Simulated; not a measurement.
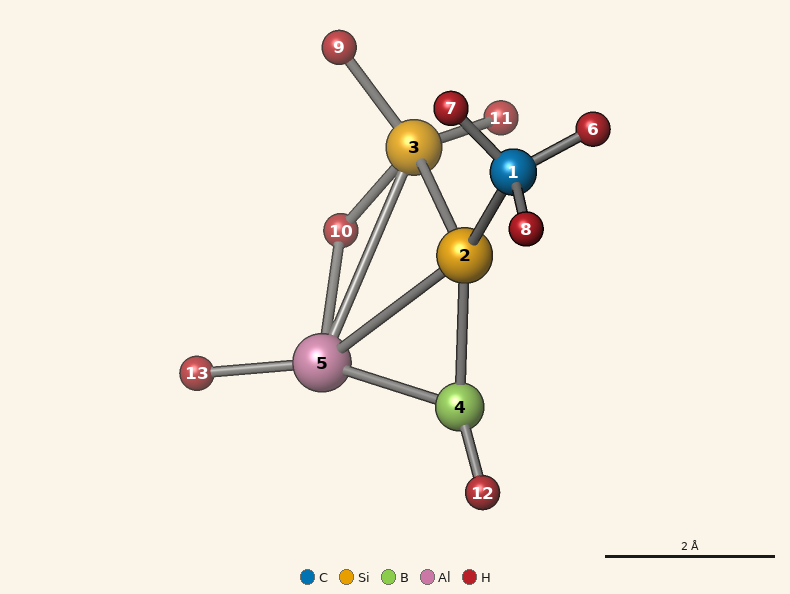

Orthographic view. Depth is shown by fading: the farther an atom, the more it takes the colour of the background. Computed geometry: PBE0-D4/def2-TZVP optimisation. No frequency run is at hand to confirm it as a minimum.

Give the geometry as a Z-matrix, atoms in numerical order, with these reference atoms: 2 to 1; 3 to 2, 1; 4 to 2, 1, 3; 5 to 4, 2, 1; 6 to 1, 2, 4; 7 to 1, 6, 2; 8 to 1, 7, 6; 9 to 3, 2, 4; 10 to 3, 9, 2; 11 to 3, 9, 10; 12 to 4, 2, 1; 13 to 5, 10, 3.

```
C  
Si   1   1.881
Si   2   2.313   1   114.7
B    2   1.871   1   137.8   3   171.0
Al   4   2.014   2    85.9   1   150.4
H    1   1.093   2   110.8   4   104.1
H    1   1.092   6   108.3   2  -122.0
H    1   1.092   7   108.7   6   117.6
H    3   1.489   2   119.9   4   139.6
H    3   1.551   9   103.8   2   113.4
H    3   1.487   9   107.9  10   105.4
H    4   1.192   2   132.3   1     5.3
H    5   1.586  10    88.8   3   143.0
```

A run of the PBE0-D4/def2-TZVP relaxation behind this (13 atoms in its input) needed 44 s on 4 threads of Arm Neoverse V1. The command was `dft run in.yaml --threads 4 --pin off --events-out ev --progress --plain --max-ram 10444MiB`. The host was shared with other jobs. The program was a development build.
